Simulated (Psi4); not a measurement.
Frequency calculation of ZrO

ZrO, SMILES [O][Zr], computed with HF/STO-3G, RHF (Psi4 1.11).

The run did not end well. The geometry was optimised with hf/STO-3G.

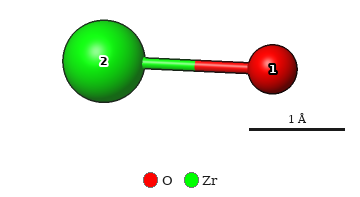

**Figure 1.** The structure as given in the input (ball-and-stick view, seen at a tilt; atoms are numbered from 1 in the order of the input). Sticks mark near contacts. Bond lengths as drawn: O–Zr 1.84 Å.

Input (job.inp)
```
memory 1.6 GB

molecule geom {
  O
  Zr 1 1.840415
}

set {
  reference rhf
  t 298.15
}

E = freq('scf/STO-3G')
print_variables()
```

Hardware: 1 thread of Intel Xeon (Granite Rapids), 128 GiB of memory available, shared host.

Command:
```bash
psi4 -n 1 job.inp job.out
```

What the program printed
```
Psi4 1.11 release

  Memory set to   1.490 GiB by Python driver.

gradient() will perform analytic gradient computation.

   => Loading Basis Set <=

    Name: STO-3G
    Role: ORBITAL
    Keyword: BASIS

         ---------------------------------------------------------
                                   SCF
                              RHF Reference
                        1 Threads,   1525 MiB Core
         ---------------------------------------------------------

  ==> Geometry <==

    Molecular point group: c2v
    Full point group: C_inf_v

    Geometry (in Angstrom), charge = 0, multiplicity = 1:

       Center              X                  Y                   Z               Mass
    ------------   -----------------  -----------------  -----------------  -----------------
         O            0.000000000000     0.000000000000    -1.562441548117    15.994914619570
         ZR           0.000000000000     0.000000000000     0.277973451883    89.904697700000

  Running in c2v symmetry.

  Rotational constants: A = ************  B =      0.36652  C =      0.36652 [cm^-1]
  Rotational constants: A = ************  B =  10987.92610  C =  10987.92610 [MHz]
  Nuclear repulsion =   92.010066976415644

  Charge       = 0
  Multiplicity = 1
  Electrons    = 48
  Nalpha       = 24
  Nbeta        = 24

  ==> Algorithm <==

  SCF Algorithm Type is DF.
  DIIS enabled.
  MOM disabled.
  Fractional occupation disabled.
  Guess Type is SAD.
  Energy threshold   = 1.00e-08
  Density threshold  = 1.00e-08
  Integral threshold = 1.00e-12

  ==> Primary Basis <==

  Basis Set: STO-3G
    Blend: STO-3G
    Number of shells: 14
    Number of basis functions: 32
    Number of Cartesian functions: 34
    Spherical Harmonics?: true
    Max angular momentum: 2

   => Loading Basis Set <=

    Name: (STO-3G AUX)
    Role: JKFIT
    Keyword: DF_BASIS_SCF

  ==> Integral Setup <==

  DFHelper Memory: AOs need 0.004 GiB; user supplied 1.118 GiB.
  SCF_SUBTYPE=INCORE selected. In-core MEM_DF algorithm will be used.
  Using in-core AOs.

  ==> MemDFJK: Density-Fitted J/K Matrices <==

    J tasked:                   Yes
    K tasked:                   Yes
    wK tasked:                   No
    Memory [MiB]:              1144
    Algorithm:                 Core
    Schwarz Cutoff:           1E-12
    Mask sparsity (%):       1.7578
    Fitting Condition:        1E-10

   => Auxiliary Basis Set <=

  Basis Set: (STO-3G AUX)
    Blend: DEF2-UNIVERSAL-JKFIT
    Number of shells: 74
    Number of basis functions: 332
    Number of Cartesian functions: 477
    Spherical Harmonics?: true
    Max angular momentum: 6

  Minimum eigenvalue in the overlap matrix is 2.1179023127E-01.
  Reciprocal condition number of the overlap matrix is 1.0661500216E-01.
    Using symmetric orthogonalization.

  ==> Pre-Iterations <==

  SCF Guess: Superposition of Atomic Densities via on-the-fly atomic UHF (no occupation information).

   -------------------------
    Irrep   Nso     Nmo
   -------------------------
     A1        16      16
     A2         2       2
     B1         7       7
     B2         7       7
   -------------------------
    Total      32      32
   -------------------------

  ==> Iterations <==

                           Total Energy        Delta E     RMS |[F,P]|

   @DF-RHF iter SAD: -3656.10697179142971   -3.65611e+03   0.00000e+00
   @DF-RHF iter   1: -3657.54538756791953   -1.43842e+00   2.92941e-02 ADIIS/DIIS
   @DF-RHF iter   2: -3656.69607168857465    8.49316e-01   7.83397e-02 ADIIS/DIIS
   @DF-RHF iter   3: -3657.80889951867175   -1.11283e+00   1.07552e-02 ADIIS/DIIS
   @DF-RHF iter   4: -3657.83491888293111   -2.60194e-02   7.18426e-04 ADIIS/DIIS
   @DF-RHF iter   5: -3657.83521800136214   -2.99118e-04   2.82435e-04 ADIIS/DIIS
   @DF-RHF iter   6: -3657.83530105432783   -8.30530e-05   1.01760e-04 ADIIS/DIIS
   @DF-RHF iter   7: -3657.83530540857419   -4.35425e-06   3.32813e-05 DIIS
   @DF-RHF iter   8: -3657.83530588755184   -4.78978e-07   6.77223e-06 DIIS
   @DF-RHF iter   9: -3657.83530599011146   -1.02560e-07   2.28737e-06 DIIS
   @DF-RHF iter  10: -3657.83530599684218   -6.73072e-09   9.74756e-08 DIIS
   @DF-RHF iter  11: -3657.83530599685173   -9.54969e-12   1.68887e-08 DIIS
   @DF-RHF iter  12: -3657.83530599684946    2.27374e-12   1.84995e-09 DIIS
  Energy and wave function converged.

  ==> Post-Iterations <==

    Orbital Energies [Eh]
    ---------------------

    Doubly Occupied:

       1A1  -683.646294     2A1   -99.609445     1B2   -95.164339
       1B1   -95.164339     3A1   -95.161381     4A1   -20.118146
       5A1   -15.887589     2B1   -12.717286     2B2   -12.717286
       6A1   -12.711021     1A2    -5.459994     7A1    -5.459994
       3B1    -5.457624     3B2    -5.457624     8A1    -5.453867
       9A1    -2.357971    10A1    -1.473242     4B1    -1.431989
       4B2    -1.431989    11A1    -1.000359    12A1    -0.276539
       5B2    -0.247766     5B1    -0.247766    13A1    -0.087369

    Virtual:

       2A2     0.236146    14A1     0.236146     6B2     0.314476
       6B1     0.314476    15A1     0.331230     7B2     0.562704
       7B1     0.562704    16A1     0.989600

    Final Occupation by Irrep:
             A1    A2    B1    B2
    DOCC [    13,    1,    5,    5 ]
    NA   [    13,    1,    5,    5 ]
    NB   [    13,    1,    5,    5 ]

  @DF-RHF Final Energy: -3657.83530599684946

   => Energetics <=

    Nuclear Repulsion Energy =             92.0100669764156436
    One-Electron Energy =               -5142.2083078455361829
    Two-Electron Energy =                1392.3629348722702161
    Total Energy =                      -3657.8353059968499110

Computation Completed

Properties will be evaluated at   0.000000,   0.000000,   0.000000 [a0]

Properties computed using the SCF density matrix

 Multipole Moments:

 ------------------------------------------------------------------------------------
     Multipole            Electronic (a.u.)      Nuclear  (a.u.)        Total (a.u.)
 ------------------------------------------------------------------------------------

 L = 1.  Multiply by 2.5417464519 to convert [e a0] to [Debye]
 Dipole X            :          0.0000000            0.0000000            0.0000000
 Dipole Y            :          0.0000000            0.0000000            0.0000000
 Dipole Z            :          4.8232784           -2.6089451            2.2143333
 Magnitude           :                                                    2.2143333

 ------------------------------------------------------------------------------------

	total time  =          1 seconds =       0.02 minutes

         ------------------------------------------------------------
                                   SCF GRAD
         ------------------------------------------------------------

  ==> Geometry <==

    Molecular point group: c2v
    Full point group: C_inf_v

    Geometry (in Angstrom), charge = 0, multiplicity = 1:

       Center              X                  Y                   Z               Mass
    ------------   -----------------  -----------------  -----------------  -----------------
         O            0.000000000000     0.000000000000    -1.562441548117    15.994914619570
         ZR           0.000000000000     0.000000000000     0.277973451883    89.904697700000

  Nuclear repulsion =   92.010066976415644

  ==> Basis Set <==

  Basis Set: STO-3G
    Blend: STO-3G
    Number of shells: 14
    Number of basis functions: 32
    Number of Cartesian functions: 34
    Spherical Harmonics?: true
    Max angular momentum: 2

  ==> DFJKGrad: Density-Fitted SCF Gradients <==

    Gradient:                    1
    J tasked:                  Yes
    K tasked:                  Yes
    wK tasked:                  No
    Integrals threads:           1
    Memory [MiB]:             1144
    Schwarz Cutoff:          1E-12
    Fitting Condition:       1E-10

   => Auxiliary Basis Set <=

  Basis Set: (STO-3G AUX)
    Blend: DEF2-UNIVERSAL-JKFIT
    Number of shells: 74
    Number of basis functions: 332
    Number of Cartesian functions: 477
    Spherical Harmonics?: true
    Max angular momentum: 6

  -Total Gradient:
     Atom            X                  Y                   Z
    ------   -----------------  -----------------  -----------------
       1        0.000000000000    -0.000000000000    -0.000018553916
       2        0.000000000000     0.000000000000     0.000018553874

	total time  =          0 seconds =       0.00 minutes

  Based on options and gradient (rms=1.07E-05), recommend projecting translations and projecting rotations.
hessian() will perform analytic frequency computation.

   => Loading Basis Set <=

    Name: STO-3G
    Role: ORBITAL
    Keyword: BASIS

         ---------------------------------------------------------
                                   SCF
                              RHF Reference
                        1 Threads,   1525 MiB Core
         ---------------------------------------------------------

  ==> Geometry <==

    Molecular point group: c2v
    Full point group: C_inf_v

    Geometry (in Angstrom), charge = 0, multiplicity = 1:

       Center              X                  Y                   Z               Mass
    ------------   -----------------  -----------------  -----------------  -----------------
         O            0.000000000000     0.000000000000    -1.562441548117    15.994914619570
         ZR           0.000000000000     0.000000000000     0.277973451883    89.904697700000

  Running in c2v symmetry.

  Rotational constants: A = ************  B =      0.36652  C =      0.36652 [cm^-1]
  Rotational constants: A = ************  B =  10987.92610  C =  10987.92610 [MHz]
  Nuclear repulsion =   92.010066976415644

  Charge       = 0
  Multiplicity = 1
  Electrons    = 48
  Nalpha       = 24
  Nbeta        = 24

  ==> Algorithm <==

  SCF Algorithm Type is DF.
  DIIS enabled.
  MOM disabled.
  Fractional occupation disabled.
  Guess Type is SAD.
  Energy threshold   = 1.00e-08
  Density threshold  = 1.00e-08
  Integral threshold = 1.00e-12

  ==> Primary Basis <==

  Basis Set: STO-3G
    Blend: STO-3G
    Number of shells: 14
    Number of basis functions: 32
    Number of Cartesian functions: 34
    Spherical Harmonics?: true
    Max angular momentum: 2

   => Loading Basis Set <=

    Name: (STO-3G AUX)
    Role: JKFIT
    Keyword: DF_BASIS_SCF

  ==> Integral Setup <==

  DFHelper Memory: AOs need 0.004 GiB; user supplied 1.118 GiB.
  SCF_SUBTYPE=INCORE selected. In-core MEM_DF algorithm will be used.
  Using in-core AOs.

  ==> MemDFJK: Density-Fitted J/K Matrices <==

    J tasked:                   Yes
    K tasked:                   Yes
    wK tasked:                   No
    Memory [MiB]:              1144
    Algorithm:                 Core
    Schwarz Cutoff:           1E-12
    Mask sparsity (%):       1.7578
    Fitting Condition:        1E-10

   => Auxiliary Basis Set <=

  Basis Set: (STO-3G AUX)
    Blend: DEF2-UNIVERSAL-JKFIT
    Number of shells: 74
    Number of basis functions: 332
    Number of Cartesian functions: 477
    Spherical Harmonics?: true
    Max angular momentum: 6

  Minimum eigenvalue in the overlap matrix is 2.1179023127E-01.
  Reciprocal condition number of the overlap matrix is 1.0661500216E-01.
    Using symmetric orthogonalization.

  ==> Pre-Iterations <==

  SCF Guess: Superposition of Atomic Densities via on-the-fly atomic UHF (no occupation information).

   -------------------------
    Irrep   Nso     Nmo
   -------------------------
     A1        16      16
     A2         2       2
     B1         7       7
     B2         7       7
   -------------------------
    Total      32      32
   -------------------------

  ==> Iterations <==

                           Total Energy        Delta E     RMS |[F,P]|

   @DF-RHF iter SAD: -3656.10697179142971   -3.65611e+03   0.00000e+00
   @DF-RHF iter   1: -3657.54538756791953   -1.43842e+00   2.92941e-02 ADIIS/DIIS
   @DF-RHF iter   2: -3656.69607168857465    8.49316e-01   7.83397e-02 ADIIS/DIIS
   @DF-RHF iter   3: -3657.80889951867175   -1.11283e+00   1.07552e-02 ADIIS/DIIS
   @DF-RHF iter   4: -3657.83491888293111   -2.60194e-02   7.18426e-04 ADIIS/DIIS
   @DF-RHF iter   5: -3657.83521800136214   -2.99118e-04   2.82435e-04 ADIIS/DIIS
   @DF-RHF iter   6: -3657.83530105432783   -8.30530e-05   1.01760e-04 ADIIS/DIIS
   @DF-RHF iter   7: -3657.83530540857419   -4.35425e-06   3.32813e-05 DIIS
   @DF-RHF iter   8: -3657.83530588755184   -4.78978e-07   6.77223e-06 DIIS
   @DF-RHF iter   9: -3657.83530599011146   -1.02560e-07   2.28737e-06 DIIS
   @DF-RHF iter  10: -3657.83530599684218   -6.73072e-09   9.74756e-08 DIIS
   @DF-RHF iter  11: -3657.83530599685173   -9.54969e-12   1.68887e-08 DIIS
   @DF-RHF iter  12: -3657.83530599684946    2.27374e-12   1.84995e-09 DIIS
  Energy and wave function converged.

  ==> Post-Iterations <==

    Orbital Energies [Eh]
    ---------------------

    Doubly Occupied:

       1A1  -683.646294     2A1   -99.609445     1B2   -95.164339
       1B1   -95.164339     3A1   -95.161381     4A1   -20.118146
       5A1   -15.887589     2B1   -12.717286     2B2   -12.717286
       6A1   -12.711021     1A2    -5.459994     7A1    -5.459994
       3B1    -5.457624     3B2    -5.457624     8A1    -5.453867
       9A1    -2.357971    10A1    -1.473242     4B1    -1.431989
       4B2    -1.431989    11A1    -1.000359    12A1    -0.276539
       5B2    -0.247766     5B1    -0.247766    13A1    -0.087369

    Virtual:

       2A2     0.236146    14A1     0.236146     6B2     0.314476
       6B1     0.314476    15A1     0.331230     7B2     0.562704
       7B1     0.562704    16A1     0.989600

    Final Occupation by Irrep:
             A1    A2    B1    B2
    DOCC [    13,    1,    5,    5 ]
    NA   [    13,    1,    5,    5 ]
    NB   [    13,    1,    5,    5 ]

  @DF-RHF Final Energy: -3657.83530599684946

   => Energetics <=

    Nuclear Repulsion Energy =             92.0100669764156436
    One-Electron Energy =               -5142.2083078455361829
    Two-Electron Energy =                1392.3629348722702161
    Total Energy =                      -3657.8353059968499110

Computation Completed

Properties will be evaluated at   0.000000,   0.000000,   0.000000 [a0]

Properties computed using the SCF density matrix

 Multipole Moments:

 ------------------------------------------------------------------------------------
     Multipole            Electronic (a.u.)      Nuclear  (a.u.)        Total (a.u.)
 ------------------------------------------------------------------------------------

 L = 1.  Multiply by 2.5417464519 to convert [e a0] to [Debye]
 Dipole X            :          0.0000000            0.0000000            0.0000000
 Dipole Y            :          0.0000000            0.0000000            0.0000000
 Dipole Z            :          4.8232784           -2.6089451            2.2143333
 Magnitude           :                                                    2.2143333

 ------------------------------------------------------------------------------------

	total time  =          0 seconds =       0.00 minutes

         ------------------------------------------------------------
                                   SCF HESS
         ------------------------------------------------------------

  ==> Geometry <==

    Molecular point group: c2v
    Full point group: C_inf_v

    Geometry (in Angstrom), charge = 0, multiplicity = 1:

       Center              X                  Y                   Z               Mass
    ------------   -----------------  -----------------  -----------------  -----------------
         O            0.000000000000     0.000000000000    -1.562441548117    15.994914619570
         ZR           0.000000000000     0.000000000000     0.277973451883    89.904697700000

  Nuclear repulsion =   92.010066976415644

  ==> Basis Set <==

  Basis Set: STO-3G
    Blend: STO-3G
    Number of shells: 14
    Number of basis functions: 32
    Number of Cartesian functions: 34
    Spherical Harmonics?: true
    Max angular momentum: 2

  ==> DFJKGrad: Density-Fitted SCF Gradients <==

    Gradient:                    2
    J tasked:                  Yes
    K tasked:                  Yes
    wK tasked:                  No
    Integrals threads:           1
    Memory [MiB]:             1144
    Schwarz Cutoff:          1E-12
    Fitting Condition:       1E-10

   => Auxiliary Basis Set <=

  Basis Set: (STO-3G AUX)
    Blend: DEF2-UNIVERSAL-JKFIT
    Number of shells: 74
    Number of basis functions: 332
    Number of Cartesian functions: 477
    Spherical Harmonics?: true
    Max angular momentum: 6

RuntimeError: Engine::lmax_exceeded -- angular momentum limit exceeded

Printing out the relevant lines from the Psithon --> Python processed input file:
      Zr 1 1.840415
    ""","geom")
    core.IO.set_default_namespace("geom")
    core.set_global_option("REFERENCE", "rhf")
    core.set_global_option("T", 298.15)
--> E = freq('scf/STO-3G')
    print_variables()

!-----------------------------------------------------------!
!                                                           !
!  Engine::lmax_exceeded -- angular momentum limit exceeded !
!                                                           !
!-----------------------------------------------------------!

    Psi4 run time: 0:00:01.40
```

What the run reported

- outcome: ended with an error
- wall time: 2.2 s
- peak memory: 0.22 GiB

What went wrong

The run ended with an error: “Engine::lmax_exceeded -- angular momentum limit exceeded Engine::lmax_exceeded -- angular momentum limit exceeded”
